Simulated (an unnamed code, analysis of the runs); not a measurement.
# Scatterers in a linear C chain, part 3 of 5

Aim: how strongly do single defects scatter electrons in this chain?

unnamed code; DFT LDA, plane waves, PAW; relaxation of a chain's period (the session's first sound run).

So far, transmission at the energy nearest the Fermi level, one spin: step 5 (transmission between the leads, 18 atoms, defect HH set …) 0.0329.

**6. Landauer integrals, 18 atoms**

This step: Landauer integrals over the computed T(E), interpolated linearly between its energies (analysis of the runs above).

Conductance and thermopower are moments of T(E) over the thermal window; sliding the window along E stands for a gate that leaves T(E) rigid.

Numbers from this step:

* conductance at 300 K, interpolated from T(E): 0.03293 G₀
* thermopower at 300 K: -2.469 μV/K
* Lorenz number over L0: 1.000

T(E) held rigid; rough near sharp steps of T(E). The conductance at 300 K by shift of the leads' level:

```
shift of the leads' level (eV)  conductance at 300 K (G₀)
                         -1.50                     0.0259
                         -1.25                     0.0255
                         -1.00                     0.0259
                         -0.75                     0.0269
                         -0.50                     0.0284
                         -0.25                     0.0304
                          0.00                     0.0329
                          0.25                     0.0361
                          0.50                     0.0401
                          0.75                     0.0456
                          1.00                     0.0530
                          1.25                     0.0631
                          1.50                     0.0769
```

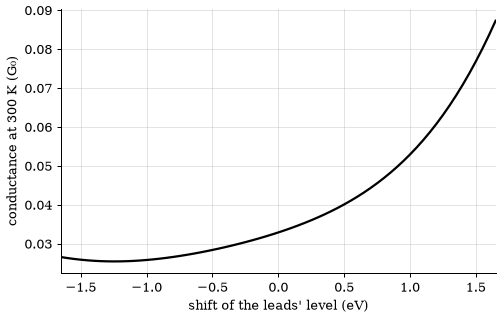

Conductance at 300 K, plotted against shift of the leads' level.

T(E) held rigid; rough near sharp steps of T(E). The thermopower at 300 K by shift of the leads' level:

```
shift of the leads' level (eV)  thermopower at 300 K (μV/K)
                          -1.6                         1.35
                          -1.4                        0.598
                          -1.2                       -0.164
                          -1.0                       -0.818
                          -0.8                        -1.32
                          -0.6                        -1.69
                          -0.4                        -1.97
                          -0.2                        -2.21
                           0.0                        -2.47
                           0.2                        -2.79
                           0.4                        -3.18
                           0.6                        -3.66
                           0.8                        -4.20
                           1.0                        -4.77
                           1.2                        -5.34
                           1.4                        -5.86
                           1.6                        -6.27
```

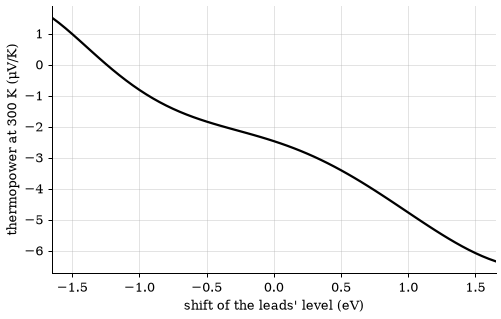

Thermopower at 300 K against shift of the leads' level.

The two levels move by half the bias each and T(E) is held rigid. The current from the zero-bias T(E) by bias:

| bias (V) | current from the zero-bias T(E) (μA) |
| --- | --- |
| 0.000 | 0 |
| 0.100 | 0.255 |
| 0.200 | 0.511 |
| 0.300 | 0.766 |
| 0.400 | 1.02 |
| 0.500 | 1.28 |
| 0.600 | 1.54 |
| 0.700 | 1.80 |
| 0.800 | 2.06 |
| 0.900 | 2.32 |
| 1.000 | 2.59 |
| 1.100 | 2.85 |
| 1.200 | 3.12 |
| 1.300 | 3.39 |
| 1.400 | 3.67 |
| 1.500 | 3.95 |
| 1.600 | 4.23 |
| 1.700 | 4.52 |
| 1.800 | 4.81 |
| 1.900 | 5.11 |
| 2.000 | 5.41 |

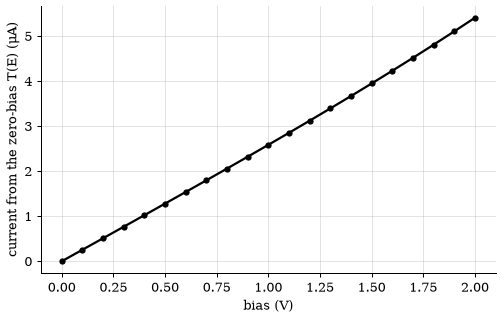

Current from the zero-bias T(E) against bias.

By hand, Mott's formula: S = −(π²k²T/3e) d ln T/dE, and π²k²T/3e = 7.33 μV/K × eV at 300 K. The computed T is 0.0321 at -0.075 eV and 0.0337 at +0.065 eV, so d ln T/dE ≈ 0.336 per eV and S ≈ -2.46 μV/K, against -2.47 from the integrals.

The thermopower is -2.47 μV/K. The Lorenz ratio is 1.00, where the Wiedemann-Franz law gives 1. Moving the level by up to 0.1 eV either way gives -2.6 to -2.3 μV/K.

**7. Relaxing the junction, 17 atoms, defect H set into the chain**

This step: DFT LDA, plane waves, PAW; relaxation of a junction in a chain, ends held (unnamed code).

System of this step: linear C chain, H set into the chain. The cell holds 17 atoms: 16 C and 1 H. Its edges and angles: a = 7.500 Å, b = 7.500 Å, c = 21.026 Å, α = 90.0°, β = 90.0°, γ = 90.0°. Regions: held atoms, 7 atoms (7 C); free atoms, 10 atoms (9 C and 1 H). Vacuum lies along a and b. The structure's axis is c.

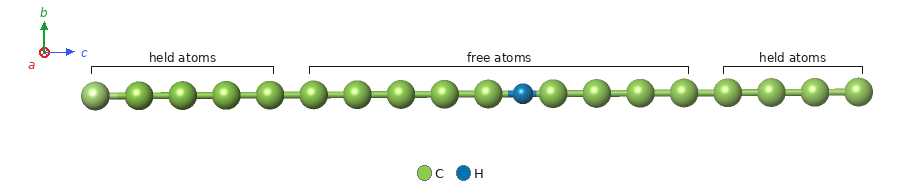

The cell of this step (carbon green, hydrogen blue). Some periodic images of atoms are drawn too.

10 atoms at the defect are free to relax, while 7 stay where the perfect chain has them, so that the ends still repeat as a lead.

Contents of input.yaml:

```yaml
crystal:
  lattice:
    - [7.5, 0.0, 0.0]
    - [0.0, 7.5, 0.0]
    - [0.0, 0.0, 21.0261574274]
  atoms:
    - { symbol: C, position: [0.5, 0.5, 0.0] }
    - { symbol: C, position: [0.5, 0.5, 0.060658841] }
    - { symbol: C, position: [0.5, 0.5, 0.121317682] }
    - { symbol: C, position: [0.5, 0.5, 0.181976523] }
    - { symbol: C, position: [0.5, 0.5, 0.242635364] }
    - { symbol: C, position: [0.5, 0.5, 0.303294205] }
    - { symbol: C, position: [0.5, 0.5, 0.363953046] }
    - { symbol: C, position: [0.5, 0.5, 0.424611887] }
    - { symbol: C, position: [0.5, 0.5, 0.485270728] }
    - { symbol: C, position: [0.5, 0.5, 0.575388113] }
    - { symbol: C, position: [0.5, 0.5, 0.636046954] }
    - { symbol: C, position: [0.5, 0.5, 0.696705795] }
    - { symbol: C, position: [0.5, 0.5, 0.757364636] }
    - { symbol: C, position: [0.5, 0.5, 0.818023477] }
    - { symbol: C, position: [0.5, 0.5, 0.878682318] }
    - { symbol: C, position: [0.5, 0.5, 0.939341159] }
    - { symbol: H, position: [0.5, 0.5, 0.533615272] }
kpoints:
  mp_grid: { grid: [1, 1, 3] }
scf:
  occupations: { method: fermi_dirac, width: 0.05 }
hamiltonian:
  xc: lda
relax:
  constraints: [{ sites: [0, 1, 2, 3, 13, 14, 15] }]
  f_tol: 0.03
  max_steps: 40
```

On the command line:

```sh
dft run input.yaml --threads 4 --pin off --max-ram 8192MiB --backend cpu --events-out ev --progress --plain --runs-dir out
```

Numbers of over 12 decimals in the logs are rounded to 6 here.

Output:

```text
[...]
Crystal: 17 atoms, lattice volume = 1182.721 Å³
Basis set: ecut = 420 eV, 23087 PW (Γ)
Bands: 50, of which v1, the nominal top of the filled ones, is band 33 counted from 1 (32 counted from 0)
Symmetry: 8 space group operations
[...]
k-points: 2 of 3 (time reversal used)
[...]
SCF iter   1: F=—  HF=-3875.730758 eV  |F-HF|=—  |Δ(HF+E_count)|=         —  Δρ=2.06e-2  dr2=1.26e1  ethr=1.77e-3  ⟨swp⟩=13.5  Hψ=685  notcnv=0  defer=9
[...]
SCF iter  12: F=-3874.401152 eV  HF=-3874.401148 eV  |F-HF|=4.34e-6  |Δ(HF+E_count)|=   1.61e-5  Δρ=4.43e-5  dr2=2.11e-5  ethr=3.46e-8  ⟨swp⟩=4.0  Hψ=274  notcnv=0
SCF 1 converged in 12 iterations: F = -3874.401152 eV  dr2 = 2.11e-5
[...]
relax step   1: F+E_penalty+E_count = -3874.40115233 eV  Δ(F+E_penalty+E_count) = +0.000e0 eV  max|allowed force component| = 2.060e1 eV/Å  Δτ_max = 0.0000 Å  (12 SCF iters, dr2 threshold 2.25e-5 eV, accepted)
[...]
SCF iter   1: F=—  HF=-3877.767619 eV  |F-HF|=—  |Δ(HF+E_count)|=         —  Δρ=1.52e-2  dr2=3.82e0  ethr=3.10e-3  ⟨swp⟩=5.0  Hψ=319  notcnv=0  defer=12
[...]
SCF iter  14: F=-3877.313467 eV  HF=-3877.313453 eV  |F-HF|=1.39e-5  |Δ(HF+E_count)|=   3.99e-5  Δρ=6.48e-5  dr2=4.58e-5  ethr=1.54e-7  ⟨swp⟩=2.5  Hψ=313  notcnv=0
SCF 2 converged in 14 iterations: F = -3877.313467 eV  dr2 = 4.58e-5
[...]
relax step   2: F+E_penalty+E_count = -3877.31346722 eV  Δ(F+E_penalty+E_count) = -2.912e0 eV  max|allowed force component| = 8.235e0 eV/Å  Δτ_max = 0.1322 Å  (14 SCF iters, dr2 threshold 1.00e-4 eV, accepted)
SCF iter   1: F=—  HF=-3878.479782 eV  |F-HF|=—  |Δ(HF+E_count)|=         —  Δρ=1.73e-2  dr2=2.87e0  ethr=3.10e-3  ⟨swp⟩=6.0  Hψ=375  notcnv=0  defer=10
[...]
SCF iter   8: F=-3877.775793 eV  HF=-3877.775830 eV  |F-HF|=3.72e-5  |Δ(HF+E_count)|=   1.81e-5  Δρ=3.33e-5  dr2=5.45e-5  ethr=1.54e-7  ⟨swp⟩=3.0  Hψ=374  notcnv=0
SCF 3 converged in 8 iterations: F = -3877.775793 eV  dr2 = 5.45e-5
[...]
relax step   3: F+E_penalty+E_count = -3877.77579269 eV  Δ(F+E_penalty+E_count) = -4.623e-1 eV  max|allowed force component| = 6.721e0 eV/Å  Δτ_max = 0.2000 Å  (8 SCF iters, dr2 threshold 1.00e-4 eV, accepted)
[...]
relax step   4: F+E_penalty+E_count = -3878.16126199 eV  Δ(F+E_penalty+E_count) = -3.855e-1 eV  max|allowed force component| = 3.788e0 eV/Å  Δτ_max = 0.0961 Å  (10 SCF iters, dr2 threshold 1.00e-4 eV, accepted)
[...]
relax step   5: F+E_penalty+E_count = -3878.26890023 eV  Δ(F+E_penalty+E_count) = -1.076e-1 eV  max|allowed force component| = 4.563e-1 eV/Å  Δτ_max = 0.0477 Å  (7 SCF iters, dr2 threshold 1.00e-4 eV, accepted)
[...]
relax step   6: F+E_penalty+E_count = -3878.26918177 eV  Δ(F+E_penalty+E_count) = -2.815e-4 eV  max|allowed force component| = 4.454e-1 eV/Å  Δτ_max = 0.0051 Å  (7 SCF iters, dr2 threshold 1.30e-5 eV, accepted)
[...]
relax step   7: F+E_penalty+E_count = -3878.27025100 eV  Δ(F+E_penalty+E_count) = -1.069e-3 eV  max|allowed force component| = 2.357e-2 eV/Å  Δτ_max = 0.0028 Å  (5 SCF iters, dr2 threshold 1.24e-5 eV, accepted)
[...]
SCF iter   5: F=-3878.270253 eV  HF=-3878.270253 eV  |F-HF|=2.26e-8  |Δ(HF+E_count)|=   5.08e-9  Δρ=1.02e-6  dr2=3.67e-8  ethr=1.54e-10  ⟨swp⟩=4.0  Hψ=290  notcnv=0
SCF 8 converged in 5 iterations: F = -3878.270253 eV  dr2 = 3.67e-8
relax step   8: F+E_penalty+E_count = -3878.27025302 eV  Δ(F+E_penalty+E_count) = -2.018e-6 eV  max|allowed force component| = 2.223e-2 eV/Å  Δτ_max = 0.0000 Å  (5 SCF iters, accepted)
SCF converged after 5 iterations
Free energy (F): -3878.270253 eV
[...]
Internal energy: -3878.183146 eV  (E = F + TS)
E sigma→0 (E₀):  -3878.226699 eV
Entropy (-TS):   -0.087107 eV (-5.124 meV/atom)
Fermi energy:    -4.477273 eV
[...]
--- Forces (eV/Å), atoms counted from 1 ---
  atom   1  C     -0.00000000     0.00000000    -1.54150730
  atom   2  C     -0.00000000     0.00000000     1.71997412
  atom   3  C     -0.00000000     0.00000000    -2.17377584
  atom   4  C     -0.00000000     0.00000000    -3.60499809
  atom   5  C      0.00000000     0.00000000     0.02223075
  atom   6  C     -0.00000000     0.00000000    -0.01280890
  atom   7  C     -0.00000000     0.00000000    -0.01907195
  atom   8  C      0.00000000     0.00000000     0.01928003
  atom   9  C     -0.00000000     0.00000000     0.00577131
  atom  10  C     -0.00000000     0.00000000    -0.01889299
  atom  11  C     -0.00000000     0.00000000     0.00572303
  atom  12  C      0.00000000     0.00000000     0.01741127
  atom  13  C      0.00000000     0.00000000     0.02081458
  atom  14  C     -0.00000000     0.00000000     5.61408560
  atom  15  C     -0.00000000     0.00000000    -1.56073168
  atom  16  C      0.00000000     0.00000000     1.50343631
  atom  17  H      0.00000000     0.00000000     0.00302822
  max |Σ_I F_I| component: 3.15e-5 eV/Å
--- Relaxed structure (8 steps of the walk, 8 accepted, 0 SCFs on fresh bases) ---
  F+E_penalty+E_count = -3878.27025302 eV   max|allowed force component| = 2.223e-2 eV/Å
  atoms:
    - { symbol: C, position: [0.5, 0.5, 0.0] }
    - { symbol: C, position: [0.5, 0.5, 0.060659] }
    - { symbol: C, position: [0.5, 0.5, 0.121318] }
    - { symbol: C, position: [0.5, 0.5, 0.181976523] }
    - { symbol: C, position: [0.5, 0.5, 0.239374] }
    - { symbol: C, position: [0.5, 0.5, 0.298283] }
    - { symbol: C, position: [0.5, 0.5, 0.355467] }
    - { symbol: C, position: [0.5, 0.5, 0.414876] }
    - { symbol: C, position: [0.5, 0.5, 0.471909] }
    - { symbol: C, position: [0.5, 0.5, 0.585621] }
    - { symbol: C, position: [0.5, 0.5, 0.642733] }
    - { symbol: C, position: [0.5, 0.5, 0.702045] }
    - { symbol: C, position: [0.5, 0.5, 0.759390] }
    - { symbol: C, position: [0.5, 0.5, 0.818023] }
    - { symbol: C, position: [0.5, 0.5, 0.878682] }
    - { symbol: C, position: [0.5, 0.5, 0.939341159] }
    - { symbol: H, position: [0.5, 0.5, 0.528536] }
```

The job ended after 12 s (4 threads of AMD EPYC 9R14 (Zen 4), shared host; peak memory 0.93 GiB; 45 s of CPU time).

Relaxation path:

| step | energy less that of the first step (eV) | largest force component (eV/Å) |
| --- | --- | --- |
| 1 | 0.0000 | 20.5971 |
| 2 | -2.9123 | 8.2349 |
| 3 | -3.3746 | 6.7210 |
| 4 | -3.7601 | 3.7880 |
| 5 | -3.8677 | 0.4563 |
| 6 | -3.8680 | 0.4454 |
| 7 | -3.8691 | 0.0236 |
| 8 | -3.8691 | 0.0222 |

Forces are held to the 8 operations that the run works with; a distortion that breaks them can't arise in this run.

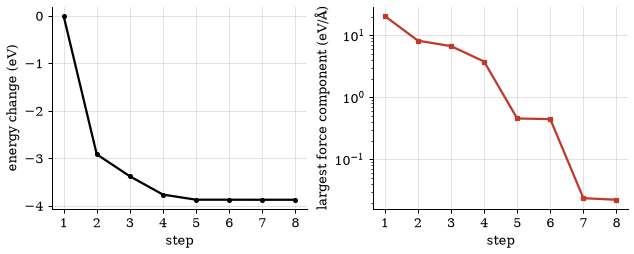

Energy and largest force along the relaxation.

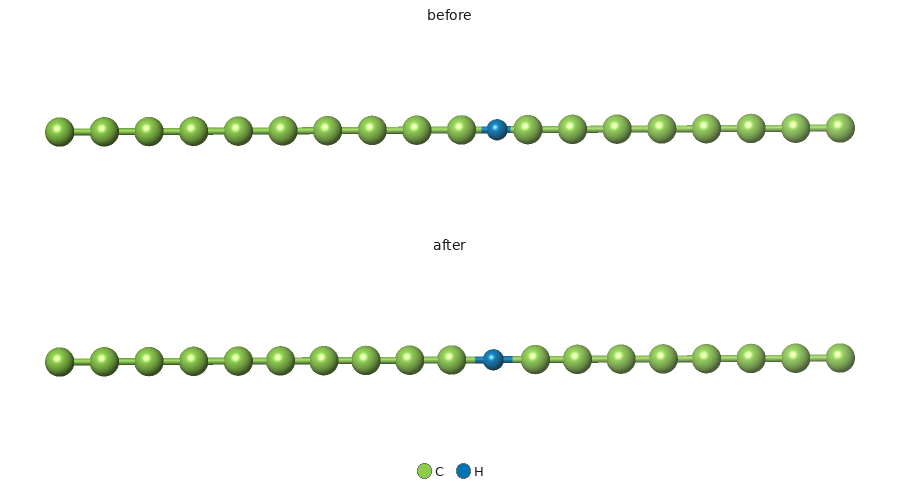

The structure before and after the relaxation, drawn at the same scale.

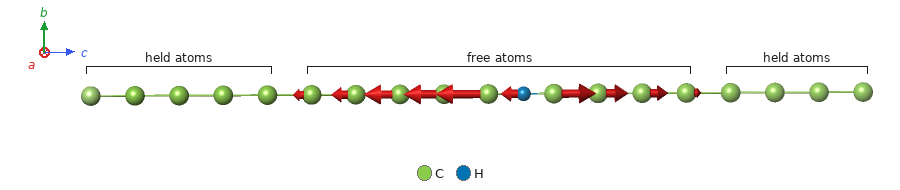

Displacements in the relaxation, exaggerated; the longest in the cell stands for 0.28 Å. Some periodic images of atoms are drawn too.

The atoms that moved most (Å):

```
atom     dx     dy      dz  length
  C9  0.000  0.000  -0.281   0.281
 C10  0.000  0.000   0.215   0.215
  C8  0.000  0.000  -0.205   0.205
  C7  0.000  0.000  -0.178   0.178
 C11  0.000  0.000   0.141   0.141
 C12  0.000  0.000   0.112   0.112
 H17  0.000  0.000  -0.107   0.107
  C6  0.000  0.000  -0.105   0.105
```

The relaxed structure:

```cif
data_structure
_symmetry_space_group_name_H-M 'P 1'
_symmetry_Int_Tables_number 1
_cell_length_a 7.5000
_cell_length_b 7.5000
_cell_length_c 21.0262
_cell_angle_alpha 90.000
_cell_angle_beta 90.000
_cell_angle_gamma 90.000
_cell_volume 1182.72
loop_
_atom_site_label
_atom_site_type_symbol
_atom_site_fract_x
_atom_site_fract_y
_atom_site_fract_z
_atom_site_occupancy
C1 C 0.50000 0.50000 0.00000 1
C2 C 0.50000 0.50000 0.06066 1
C3 C 0.50000 0.50000 0.12132 1
C4 C 0.50000 0.50000 0.18198 1
C5 C 0.50000 0.50000 0.23937 1
C6 C 0.50000 0.50000 0.29828 1
C7 C 0.50000 0.50000 0.35547 1
C8 C 0.50000 0.50000 0.41488 1
C9 C 0.50000 0.50000 0.47191 1
C10 C 0.50000 0.50000 0.58562 1
C11 C 0.50000 0.50000 0.64273 1
C12 C 0.50000 0.50000 0.70205 1
C13 C 0.50000 0.50000 0.75939 1
C14 C 0.50000 0.50000 0.81802 1
C15 C 0.50000 0.50000 0.87868 1
C16 C 0.50000 0.50000 0.93934 1
H17 H 0.50000 0.50000 0.52854 1
```

Numbers from this step:

```yaml
energy_at_zero_smearing: -3878.2267 eV
```

The largest force component on a free atom ends at 0.022 eV/Å, under the limit of 0.03. H ends nearest to C at 1.19 Å and C at 1.20 Å.

**8. The open system, 17 atoms, defect H set into the chain**

This step: DFT LDA, plane waves, PAW; transmission of a junction in a chain (unnamed code).

The transmission is computed for this geometry in the same way.

Contents of input.yaml:

```yaml
crystal:
  lattice:
    - [7.5, 0.0, 0.0]
    - [0.0, 7.5, 0.0]
    - [0.0, 0.0, 21.0261574274]
  atoms:
    - { symbol: C, position: [0.5, 0.5, 0.0] }
    - { symbol: C, position: [0.5, 0.5, 0.060658841] }
    - { symbol: C, position: [0.5, 0.5, 0.121317682] }
    - { symbol: C, position: [0.5, 0.5, 0.181976523] }
    - { symbol: C, position: [0.5, 0.5, 0.2393736815] }
    - { symbol: C, position: [0.5, 0.5, 0.2982833154] }
    - { symbol: C, position: [0.5, 0.5, 0.355466979] }
    - { symbol: C, position: [0.5, 0.5, 0.4148759371] }
    - { symbol: C, position: [0.5, 0.5, 0.4719090815] }
    - { symbol: C, position: [0.5, 0.5, 0.5856211417] }
    - { symbol: C, position: [0.5, 0.5, 0.6427327042] }
    - { symbol: C, position: [0.5, 0.5, 0.7020453578] }
    - { symbol: C, position: [0.5, 0.5, 0.7593895916] }
    - { symbol: C, position: [0.5, 0.5, 0.818023477] }
    - { symbol: C, position: [0.5, 0.5, 0.878682318] }
    - { symbol: C, position: [0.5, 0.5, 0.939341159] }
    - { symbol: H, position: [0.5, 0.5, 0.5285359986] }
kpoints:
  mp_grid: { grid: [1, 1, 6] }
scf:
  occupations: { method: fermi_dirac, width: 0.05 }
hamiltonian:
  xc: lda
output:
  transmission:
    e_range: [-2, 2]
    de: 0.035
    kmesh: [1, 1]
    reduced_basis: true
    leads: [[15, 0]]
  dos: { projected: true, e_range: [-4, 3] }
  write_potential: true
  write_density: true
  volumetric_format: npy
```

Output:

```text
[...]
Crystal: 17 atoms, lattice volume = 1182.721 Å³
Basis set: ecut = 420 eV, 23087 PW (Γ)
Bands: 50, of which v1, the nominal top of the filled ones, is band 33 counted from 1 (32 counted from 0)
Symmetry: 8 space group operations
[...]
k-points: 4 of 6 (time reversal used)
[...]
SCF iter   1: F=—  HF=-3878.349561 eV  |F-HF|=—  |Δ(HF+E_count)|=         —  Δρ=6.68e-3  dr2=8.94e-1  ethr=1.77e-3  ⟨swp⟩=14.8  Hψ=1405  notcnv=0  defer=19
[...]
SCF iter  13: F=-3878.263415 eV  HF=-3878.263415 eV  |F-HF|=7.03e-9  |Δ(HF+E_count)|=   2.52e-8  Δρ=8.62e-7  dr2=1.96e-8  ethr=1.54e-10  ⟨swp⟩=24.2  Hψ=1152  notcnv=0
SCF 1 converged in 13 iterations: F = -3878.263415 eV  dr2 = 1.96e-8
[...]
transmission: 27 of 162 steps passed
transmission: 54 of 162 steps passed
[...]
transmission: 162 of 162 steps passed
[...]
SCF converged after 13 iterations
Free energy (F): -3878.263415 eV
[...]
Internal energy: -3878.166121 eV  (E = F + TS)
E sigma→0 (E₀):  -3878.214768 eV
Entropy (-TS):   -0.097294 eV (-5.723 meV/atom)
Fermi energy:    -4.479106 eV
[...]
--- Band table (eV) ---
  k-point 0: bands = [... 29 lower, -5.7751, -4.6359, -4.4568, -4.4568, -3.3547, -3.3547, -1.4855, -1.4855, ... 13 higher]
  k-point 1: bands = [... 29 lower, -5.7311, -4.6360, -4.5152, -4.5152, -3.2869, -3.2869, -1.5866, -1.5866, ... 13 higher]
  k-point 2: bands = [... 29 lower, -5.6416, -4.6361, -4.6283, -4.6283, -3.1511, -3.1511, -1.7691, -1.7691, ... 13 higher]
  k-point 3: bands = [... 29 lower, -5.5944, -4.6855, -4.6855, -4.6360, -3.0802, -3.0802, -1.8580, -1.8580, ... 13 higher]
--- Transmission ---
  basis      : 497 plane waves across, 27 finite elements along
  points     : 1, standing for a mesh of 1 x 1
[...]
filled         : 286.0 meV under the level at which it is neutral
    channels       : 2.000000e0 a spin
[...]
junction   : crystal 0 to crystal 0, 0.11 to 19.86 Å
    transmission   : 1.681887e-1 a spin
[...]
conductance    : 2.3157e13 S/m² at 300 K (2.3156e13 on every other energy)
[...]
resistance     : 3.9553e-2 Ω µm² beyond half of each lead's own
```

It took 15 s on 4 threads; peak memory 1.3 GiB.

Numbers from this step:

```
energy at zero smearing                                      : -3878.2148 eV
transmission at the energy nearest the Fermi level, one spin : 0.1682
step of the lead's Hamiltonian                               : 10.8 meV
conductance of the junction                                  : 0.1681 G₀
```

Transmission, one spin against energy, zero at the Fermi level:

```csv
energy (eV),"transmission, one spin"
-2.0000,0.0887
-1.7550,0.107
-1.5100,0.127
-1.2650,0.144
-0.9850,0.159
-0.7400,0.166
-0.4950,0.170
-0.3550,0.170
-0.2500,0.170
-0.0050,0.168
0.2400,0.165
0.4850,0.162
0.7650,0.160
1.0100,0.160
1.2550,0.162
1.5000,0.169
1.7450,0.179
```

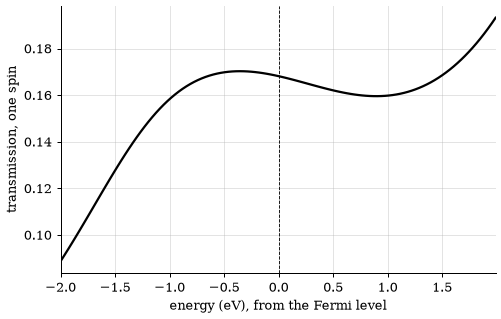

Transmission, one spin, plotted against energy.

The open channels of the lead, one spin stays at 2 for energy from -2 to 1.99 eV.

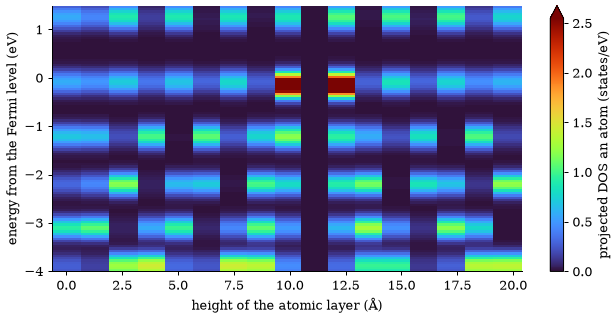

Projected DOS an atom over height of the atomic layer and energy from the Fermi level.  broadened by a Gaussian of 0.15 eV, since few k-points sample the long cell.

The conductance is 0.168 G₀, with 2 channels a spin open in the lead. The lead's Hamiltonian steps by 10.8 meV, which the program lets pass, though it counts in the error estimate.

(Part 3 of 5 ends here.)

[Logs are printed without paths, hosts, clocks, repeated set-up lines and the standing remarks that a program may print on its own settings, such as how far it seeks lower states.]

[Hosts, paths, dates, database ids (printed as entryN), source tags and the programs' standing remarks are cut or masked in the printed files.]
